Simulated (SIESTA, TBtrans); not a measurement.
# 4 layers of LiF(001) between Fe(100) leads (relaxed at zero bias, lead layers held): electron transport, part 3 of 5

Aim: how much does the transmission of 4 layers of LiF(001) between Fe(100) leads (relaxed at zero bias, lead layers held) hang on the level of theory, and what does each level cost? The current runs along the third cell vector; the first and last atoms are layers of the leads.

SIESTA 5.4.2 and TBtrans 5.4.2; PBE, numerical atomic orbitals (DZP), PseudoDojo norm-conserving files converted to PSML; other levels are named step by step (the session's first sound run).

So far. Step 2 (Relaxing the channel): The path lists 3 of the run's 4 geometries; the energy of the last one is missing from the table. From the first geometry to the last the energy changes by -0.0697 eV. Step 3 (The electrode): SIESTA lists orbital radii in bohr. The longest on the lead's atoms, 6.58 bohr, is 3.48 Å, so two such orbitals overlap up to 6.96 Å; the nearest atoms of layers two apart are 10.11 Å apart.

**4. Self-consistent junction, 0 V, case PBE, DZP, periodic**

This step: PBE, numerical atomic orbitals (DZP), PseudoDojo norm-conserving files converted to PSML; periodic run of the junction (SIESTA 5.4.2).

System of this step: 4 layers of LiF(001) between Fe(100) leads as built, then relaxed. The cell holds 24 atoms: 16 Fe, 4 F and 4 Li. Cell: a = 2.830 Å, b = 2.830 Å, c = 31.715 Å, α = 90.0°, β = 90.0°, γ = 90.0°. Regions: left electrode layer, 6 atoms (6 Fe); scattering region, 12 atoms (4 Fe, 4 F and 4 Li); right electrode layer, 6 atoms (6 Fe). The structure's axis is c.

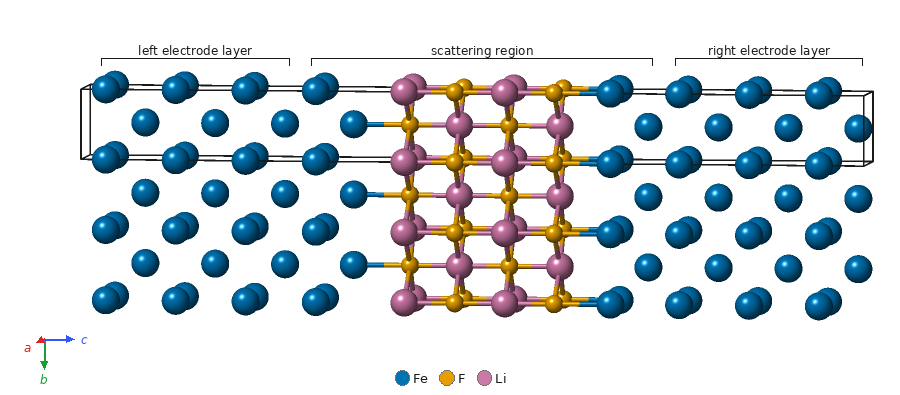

The cell of this step (iron blue, fluorine orange, lithium pink). 1×3×1 cells are drawn. Some periodic images of atoms are drawn too.

The junction runs as a periodic cell, and its Hamiltonian is saved for the transmission.

File DEV.fdf:

```
SystemLabel DEV
NumberOfAtoms 24
NumberOfSpecies 3
%block ChemicalSpeciesLabel
  1 26 Fe
  2 9 F
  3 3 Li
%endblock ChemicalSpeciesLabel
LatticeConstant 1.0 Ang
%block LatticeVectors
  2.830000 0.000000 0.000000
  0.000000 2.830000 0.000000
  0.000000 0.000000 31.715000
%endblock LatticeVectors
AtomicCoordinatesFormat Ang
%block AtomicCoordinatesAndAtomicSpecies
  0.000000 0.000000 0.707500 1
  1.415000 1.415000 2.122500 1
  0.000000 0.000000 3.537500 1
  1.415000 1.415000 4.952500 1
  0.000000 0.000000 6.367500 1
  1.415000 1.415000 7.782500 1
  0.000000 -0.000000 9.214187 1
  1.415000 1.415000 10.567949 1
  1.415000 1.415000 12.847763 2
  0.000000 0.000000 12.795504 3
  0.000000 0.000000 14.843518 2
  1.415000 1.415000 14.847276 3
  1.415000 1.415000 16.871431 2
  0.000000 0.000000 16.867792 3
  0.000000 0.000000 18.867195 2
  1.415000 1.415000 18.919519 3
  0.000000 0.000000 21.147017 1
  1.415000 1.415000 22.500883 1
  0.000000 0.000000 23.932500 1
  1.415000 1.415000 25.347500 1
  0.000000 0.000000 26.762500 1
  1.415000 1.415000 28.177500 1
  0.000000 0.000000 29.592500 1
  1.415000 1.415000 31.007500 1
%endblock AtomicCoordinatesAndAtomicSpecies
%block DM.InitSpin
  1 2.50
  2 2.50
  3 2.50
  4 2.50
  5 2.50
  6 2.50
  7 2.50
  8 2.50
  17 2.50
  18 2.50
  19 2.50
  20 2.50
  21 2.50
  22 2.50
  23 2.50
  24 2.50
%endblock DM.InitSpin
XC.Functional GGA
XC.Authors PBE
PAO.BasisSize DZP
PAO.EnergyShift 0.01 Ry
PAO.SplitNorm 0.15
Mesh.Cutoff 300 Ry
ElectronicTemperature 300 K
Spin polarized
MaxSCFIterations 200
SCF.MustConverge true
SCF.DM.Tolerance 0.0001
SCF.H.Tolerance 0.001 eV
SCF.Mixer.Method Pulay
SCF.Mixer.Weight 0.05
SCF.Mixer.History 10
WriteMullikenPop 1
PAO.Polarization.NonPerturbative true
%block kgrid.MonkhorstPack
  10 0 0 0.0
  0 10 0 0.0
  0 0 2 0.0
%endblock kgrid.MonkhorstPack
%block TS.Elecs
  Left
  Right
%endblock TS.Elecs
%block TS.Elec.Left
  HS ELEC.TSHS
  DM-init bulk
  chemical-potential Left
  semi-inf-direction -A3
  electrode-position 1
  bulk true
  Eta 0.0001 eV
  Out-of-core true
  tbt.Out-of-core false
%endblock TS.Elec.Left
%block TS.Elec.Right
  HS ELEC.TSHS
  DM-init bulk
  chemical-potential Right
  semi-inf-direction +A3
  electrode-position end -1
  bulk true
  Eta 0.0001 eV
  Out-of-core true
  tbt.Out-of-core false
%endblock TS.Elec.Right
%block TS.ChemPots
  Left
  Right
%endblock TS.ChemPots
%block TS.ChemPot.Left
  mu V/2
  contour.eq
    begin
      C-Left
      T-Left
    end
%endblock TS.ChemPot.Left
%block TS.Contour.C-Left
  part circle
  from -110.0 eV + V/2 to -10 kT + V/2
  points 40
  method g-legendre
%endblock TS.Contour.C-Left
%block TS.Contour.T-Left
  part tail
  from prev to inf
  points 10
  method g-fermi
%endblock TS.Contour.T-Left
%block TS.ChemPot.Right
  mu -V/2
  contour.eq
    begin
      C-Right
      T-Right
    end
%endblock TS.ChemPot.Right
%block TS.Contour.C-Right
  part circle
  from -110.0 eV - V/2 to -10 kT - V/2
  points 40
  method g-legendre
%endblock TS.Contour.C-Right
%block TS.Contour.T-Right
  part tail
  from prev to inf
  points 10
  method g-fermi
%endblock TS.Contour.T-Right
TS.Elecs.Neglect.Principal true
TS.Contours.Eq.Pole 2.5 eV
%block TS.Contours.nEq
  neq
%endblock TS.Contours.nEq
%block TS.Contour.nEq.neq
  part line
  from -|V|/2 - 5 kT to |V|/2 + 5 kT
  delta 0.02 eV
  method mid-rule
%endblock TS.Contour.nEq.neq
Diag.ParallelOverK true
SaveElectrostaticPotential true
DM.UseSaveDM true
SolutionMethod diagon
TS.HS.Save true
```

Run with:

```console
OMP_NUM_THREADS=1 mpirun -n 4 siesta DEV.fdf > periodic.scf0.out
```

The program printed:

```text
[set-up: chosen lines alone; mixer, timer, moment and ruler lines and repeats of a warning are left out throughout]
                           *  WELCOME TO SIESTA  *
reinit: Reading from file DEV.fdf
reinit: System Label: DEV
Semicore shell(s) with  8 electrons included in the valence for Fe
Semicore shell(s) with  2 electrons included in the valence for Li
# WARNING: This information might be incomplete!
siesta: System type = bulk
initatomlists: Number of atoms, orbitals, and projectors:     24   380   372
redata: Spin configuration                          = collinear
redata: Mesh Cutoff                                 =   300.0000 Ry
redata: Max. number of SCF Iter                     =      200
Total number of electrons:   296.000000
siesta: k-grid: Number of k-points = 116
Attempting to read DM from file... Failed...
InitMesh: MESH = 30 x 30 x 360 = 324000
InitMesh: Mesh cutoff (required, used) =   300.000   310.579 Ry
[...]
iscf     Eharris(eV)        E_KS(eV)     FreeEng(eV)     dDmax    Ef(eV) dHmax(eV)
   scf:    1   -57524.938638   -57884.484665   -57884.529072  0.501895 -2.357415 84.184272
   scf:    2   -24537.321572   -47330.324359   -47330.378828  0.936962 -3.624615910.838645
   scf:    3   -48491.341037   -56936.497472   -56936.536495  0.912647 -2.986659327.935253
   scf:    4   -58027.830762   -57811.244945   -57811.284964  0.433257 -3.338433 99.171069
   scf:    5   -58034.565290   -58009.242719   -58009.291801  0.299764 -3.772287 14.072141
   scf:    6   -57893.996671   -57974.786192   -57974.827435  0.137738 -4.073187 62.976558
   scf:    7   -58018.424007   -58019.892122   -58019.942658  0.116499 -4.297284 12.891846
   scf:    8   -58018.844081   -58024.309249   -58024.350531  0.124736 -4.806989 18.638956
   scf:    9   -58025.942279   -58026.691513   -58026.733319  0.058280 -4.986874 14.977830
   scf:   10   -58030.068397   -58031.026960   -58031.076671  0.085439 -5.380266  4.220762
   scf:   11   -58027.058707   -58030.424030   -58030.465840  0.075497 -5.299661 10.171766
   scf:   12   -58031.253133   -58030.930413   -58030.971269  0.013799 -5.213097  7.201036
   scf:   13   -58032.222226   -58031.932931   -58031.977645  0.033437 -5.195800  2.120767
   scf:   14   -58031.875090   -58031.919372   -58031.963899  0.005746 -5.199235  2.255111
   scf:   15   -58032.007659   -58031.979456   -58032.024419  0.004196 -5.196930  0.836081
   scf:   16   -58032.010143   -58031.995455   -58032.039927  0.003034 -5.196674  0.972030
   scf:   17   -58032.173935   -58032.081849   -58032.124038  0.020378 -5.181238  0.929108
   scf:   18   -58032.093326   -58032.089730   -58032.132153  0.002197 -5.180570  0.611067
   scf:   19   -58032.119078   -58032.104790   -58032.146937  0.005583 -5.181223  0.429303
   scf:   20   -58032.107535   -58032.106271   -58032.148316  0.000904 -5.181007  0.504786
   scf:   21   -58032.118123   -58032.112472   -58032.153934  0.004901 -5.181424  0.755619
   scf:   22   -58032.124925   -58032.119211   -58032.160401  0.002196 -5.179177  0.451280
   scf:   23   -58032.123207   -58032.122550   -58032.163516  0.001506 -5.175795  0.091465
   scf:   24   -58032.123822   -58032.123257   -58032.164017  0.000774 -5.172976  0.098400
   scf:   25   -58032.123089   -58032.123394   -58032.164089  0.000348 -5.173546  0.101663
   scf:   26   -58032.123915   -58032.123662   -58032.164201  0.000520 -5.173058  0.148301
   scf:   27   -58032.124192   -58032.123948   -58032.164405  0.000553 -5.172540  0.098435
   scf:   28   -58032.124989   -58032.124478   -58032.164690  0.001010 -5.170996  0.057297
   scf:   29   -58032.124476   -58032.124488   -58032.164718  0.000255 -5.170723  0.055642
   scf:   30   -58032.124640   -58032.124566   -58032.164770  0.000143 -5.170508  0.038559
   scf:   31   -58032.124883   -58032.124734   -58032.164909  0.000469 -5.169858  0.026137
   scf:   32   -58032.124812   -58032.124773   -58032.164953  0.000239 -5.169842  0.021876
   scf:   33   -58032.124994   -58032.124884   -58032.165003  0.000319 -5.169918  0.013705
   scf:   34   -58032.125155   -58032.125019   -58032.165061  0.000422 -5.169828  0.012756
   scf:   35   -58032.125118   -58032.125068   -58032.165090  0.000288 -5.169775  0.012288
   scf:   36   -58032.125163   -58032.125115   -58032.165112  0.000226 -5.169831  0.007223
   scf:   37   -58032.125115   -58032.125115   -58032.165119  0.000150 -5.170054  0.008529
   scf:   38   -58032.125151   -58032.125133   -58032.165124  0.000052 -5.170000  0.008495
   scf:   39   -58032.125322   -58032.125226   -58032.165146  0.000262 -5.169852  0.004716
   scf:   40   -58032.125318   -58032.125271   -58032.165157  0.000207 -5.169919  0.004377
   scf:   41   -58032.125394   -58032.125332   -58032.165168  0.000248 -5.169785  0.003492
   scf:   42   -58032.125356   -58032.125344   -58032.165171  0.000071 -5.169778  0.002877
   scf:   43   -58032.125352   -58032.125348   -58032.165172  0.000046 -5.169794  0.002730
   scf:   44   -58032.125360   -58032.125354   -58032.165175  0.000092 -5.169822  0.002931
   scf:   45   -58032.125408   -58032.125381   -58032.165179  0.000214 -5.169838  0.001873
   scf:   46   -58032.125422   -58032.125401   -58032.165182  0.000229 -5.169808  0.001849
   scf:   47   -58032.125452   -58032.125426   -58032.165184  0.000124 -5.169752  0.000753
   scf:   48   -58032.125433   -58032.125429   -58032.165184  0.000041 -5.169760  0.000778
SCF Convergence by DM+H criterion
max |DM_out - DM_in|         :     0.0000407190
max |H_out - H_in|      (eV) :     0.0007780185
SCF cycle converged after 48 iterations
[...]
siesta: E_KS(eV) =           -58032.1254
[...]
Max    0.258610    constrained
[...]
siesta: Final energy (eV):
siesta:  Band Struct. =  -10405.657405
siesta:       Kinetic =   27452.575222
siesta:       Hartree =   71145.719299
siesta:         Edftu =       0.000000
siesta:       Eso     =       0.000000
siesta:    Ext. field =       0.000000
siesta:         Exch. =   -8078.987791
siesta:         Corr. =    -462.900965
siesta:     Bulk bias =       0.000000
siesta:   Exch.-corr. =   -8541.888756
siesta:  Ion-electron = -171448.974259
siesta:       Ion-ion =   23360.443064
siesta:       Ekinion =       0.000000
siesta: D3 dispersion =       0.000000
siesta:         Total =  -58032.125429
siesta:         Fermi =      -5.169760
siesta: Atomic forces (eV/Ang):
siesta:      1   -0.000000   -0.000000   -0.043279
siesta:      2   -0.000000   -0.000000   -0.005523
siesta:      3    0.000000    0.000000   -0.073185
siesta:      4   -0.000000    0.000000   -0.033679
siesta:      5    0.000000    0.000000   -0.222741
siesta:      6   -0.000000    0.000000   -0.258610
siesta:      7   -0.000000   -0.000000    0.138161
siesta:      8   -0.000000    0.000000   -0.082980
siesta:      9   -0.000000   -0.000000    0.015073
siesta:     10    0.000000    0.000000   -0.012752
siesta:     11    0.000000   -0.000000    0.012550
siesta:     12    0.000000    0.000000    0.055772
siesta:     13   -0.000000    0.000000   -0.012143
siesta:     14    0.000000    0.000000   -0.056170
siesta:     15    0.000000    0.000000   -0.014975
siesta:     16   -0.000000   -0.000000    0.012733
siesta:     17   -0.000000   -0.000000    0.083114
siesta:     18    0.000000   -0.000000   -0.137772
siesta:     19    0.000000    0.000000    0.258523
siesta:     20    0.000000    0.000000    0.222481
siesta:     21    0.000000   -0.000000    0.033496
siesta:     22    0.000000    0.000000    0.073185
siesta:     23    0.000000    0.000000    0.005529
siesta:     24    0.000000    0.000000    0.043276
siesta: ----------------------------------------
siesta:    Tot   -0.000000    0.000000    0.000084
[...]
WARNING: BASIS_ENTHALPY and BASIS_HARRIS_ENTHALPY files are deprecated. They will be removed in future releases.
[...]
Mulliken Atomic Populations:
Atom #   charge [q] valence [e]      Sz [e]  Species
     1    -0.000438   16.000438    2.201503  Fe
     2     0.000036   15.999964    2.217541  Fe
     3    -0.001683   16.001683    2.228678  Fe
     4     0.000364   15.999636    2.250958  Fe
     5    -0.004530   16.004530    2.287587  Fe
     6     0.022529   15.977471    2.435259  Fe
     7    -0.186335   16.186335    2.355645  Fe
     8     0.338720   15.661280    3.069591  Fe
     9    -0.341314    7.341314    0.024042  F
    10     0.158113    2.841887   -0.048140  Li
    11    -0.398137    7.398137    0.000385  F
    12     0.412691    2.587309    0.006619  Li
    13    -0.398139    7.398139    0.000385  F
    14     0.412690    2.587310    0.006619  Li
    15    -0.341321    7.341321    0.024040  F
    16     0.158064    2.841936   -0.048144  Li
    17     0.338730   15.661270    3.069613  Fe
    18    -0.186296   16.186296    2.355693  Fe
    19     0.022498   15.977502    2.435157  Fe
    20    -0.004520   16.004520    2.287570  Fe
    21     0.000363   15.999637    2.250948  Fe
    22    -0.001682   16.001682    2.228678  Fe
    23     0.000037   15.999963    2.217540  Fe
    24    -0.000438   16.000438    2.201503  Fe
-------------------------------------------
 Total    -0.000000               38.059272
[...]
Job completed
Job completed
```

Wall time 9 min (4 MPI ranks of Arm Neoverse V2, shared host); peak memory 1.2 GiB.

This step gave:

- free energy: -58032.1652 eV
- Fermi energy: -5.170 eV
- orbitals: 380

Mulliken moment by atom:

| atom | Mulliken moment (μB) |
| --- | --- |
| Fe1 | 2.20 |
| Fe2 | 2.22 |
| Fe3 | 2.23 |
| Fe4 | 2.25 |
| Fe5 | 2.29 |
| Fe6 | 2.44 |
| Fe7 | 2.36 |
| Fe8 | 3.07 |
| F9 | 0.02 |
| Li10 | -0.05 |
| F11 | 0.00 |
| Li12 | 0.01 |
| F13 | 0.00 |
| Li14 | 0.01 |
| F15 | 0.02 |
| Li16 | -0.05 |
| Fe17 | 3.07 |
| Fe18 | 2.36 |
| Fe19 | 2.44 |
| Fe20 | 2.29 |
| Fe21 | 2.25 |
| Fe22 | 2.23 |
| Fe23 | 2.22 |
| Fe24 | 2.20 |

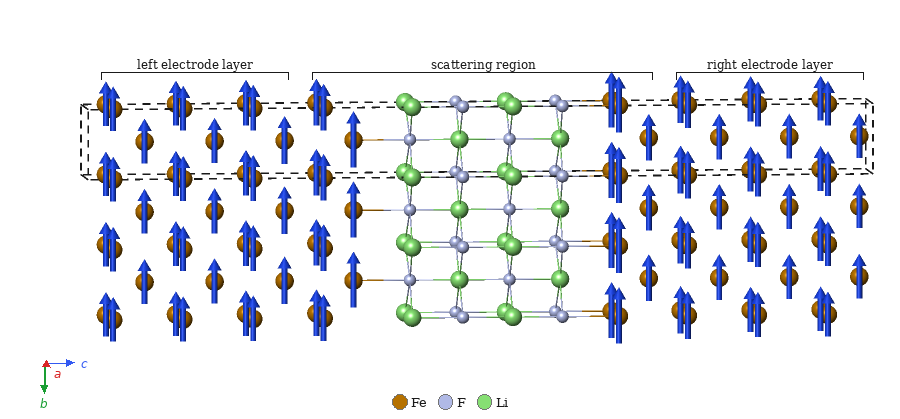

Mulliken moment as arrows, the longest 3.07 μB. Up and down stand for the sign. Arrows give size and sign along the axis of quantisation, drawn up and down the page. 1×3×1 cells are drawn. Some periodic images of atoms are drawn too.

The potential energy less E_F, planar mean oscillates, so the rows of the table below give means over windows of 1.41 Å about each position, cut where the curve ends. Its first 14 maxima inside the range that stand out by 2 % of the span (Å: eV): 1.4: -5.90, 2.8: -5.91, 4.2: -5.91, 5.6: -5.91, 7.0: -5.96, 8.5: -5.87, 9.9: -7.19, 11.8: 0.196, 13.8: 0.351, 15.9: 0.343, 17.9: 0.350, 19.9: 0.196, 21.8: -7.40, 23.3: -5.87. Its first 14 minima: 0.7: -22.6, 2.1: -22.6, 3.5: -22.6, 4.9: -22.6, 6.3: -22.6, 7.8: -22.6, 9.2: -22.6, 10.6: -23.0, 12.9: -13.8, 14.8: -13.5, 16.9: -13.5, 18.9: -13.8, 21.1: -23.0, 22.5: -22.8.

Electrostatic, planar mean. Potential energy less E_F, planar mean against z; means over each step:

| z (Å) | potential energy less E_F, planar mean (eV) |
| --- | --- |
| 0.70 | -13.4 |
| 2.11 | -13.4 |
| 3.52 | -13.4 |
| 4.93 | -13.4 |
| 6.34 | -13.4 |
| 7.75 | -13.4 |
| 9.16 | -13.7 |
| 10.57 | -13.4 |
| 11.98 | -2.51 |
| 13.39 | -4.79 |
| 14.80 | -6.84 |
| 16.21 | -3.95 |
| 17.62 | -3.11 |
| 19.03 | -6.87 |
| 20.44 | -6.70 |
| 21.85 | -14.6 |
| 23.26 | -13.2 |
| 24.67 | -13.4 |
| 26.08 | -13.3 |
| 27.49 | -13.3 |
| 28.90 | -13.4 |
| 30.31 | -13.3 |

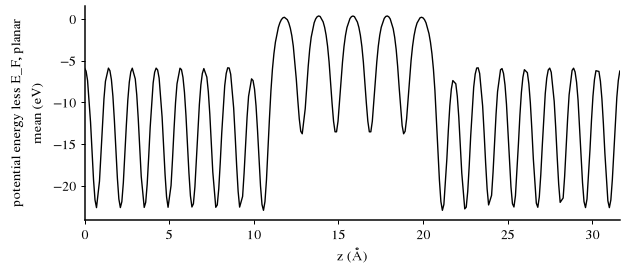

Potential energy less E_F, planar mean against z.

This run is periodic; the leads' self-energies come in only at the next step.

(Continued in part 4 of 5.)

[Logs are printed without paths, hosts, clocks, repeated set-up lines and the standing remarks that a program may print on its own settings, such as how far it seeks lower states.]

[Hosts, paths, dates, database ids (printed as entryN), source tags and the programs' standing remarks are cut or masked in the printed files.]

[The hand estimate by Mott's formula is printed only where it lies within 25 % of the full integral.]
